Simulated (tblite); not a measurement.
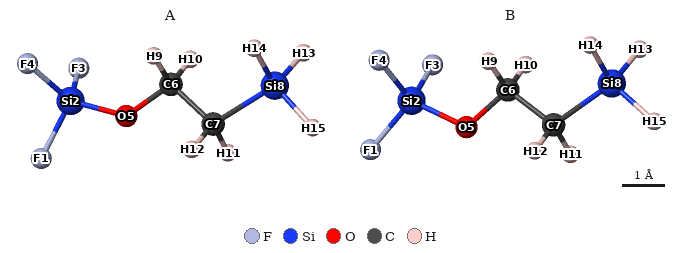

Two geometries of C2H7F3OSi2, drawn at one scale. One is the start of a relaxation, the other its converged end. The picture is a ball-and-stick view, seen at a tilt.

Method: tblite, GFN2-xTB geometry optimisation, gas phase. 

Question: Which of the two is the end point?

Answer: Structure A is the relaxed one. The energy falls by 6.18 kcal/mol in 49 geometry steps. The largest moves after the best rigid fit, 0.36 Å, are those of F1 and F4. Largest moves by element: F 0.36 Å, O 0.27 Å, H 0.19 Å, C 0.15 Å, Si 0.10 Å. Some distances before and after: Si2–O5 1.649 → 1.577 Å, C7–Si8 1.858 → 1.904 Å, Si8–H13 1.492 → 1.464 Å, F1–Si2 1.601 → 1.575 Å. Bond angles that change, for instance: Si2–O5–C6 118.8° → 134.7°, F4–Si2–O5 108.4° → 115.3°, F3–Si2–O5 109.0° → 115.3°.

A run of the GFN2-xTB geometry optimisation behind this (15 atoms in its input) took 0.59 s of wall time on one thread of Arm Neoverse N1, with a peak memory of 0.18 GiB. The host was shared, so the time is rough.
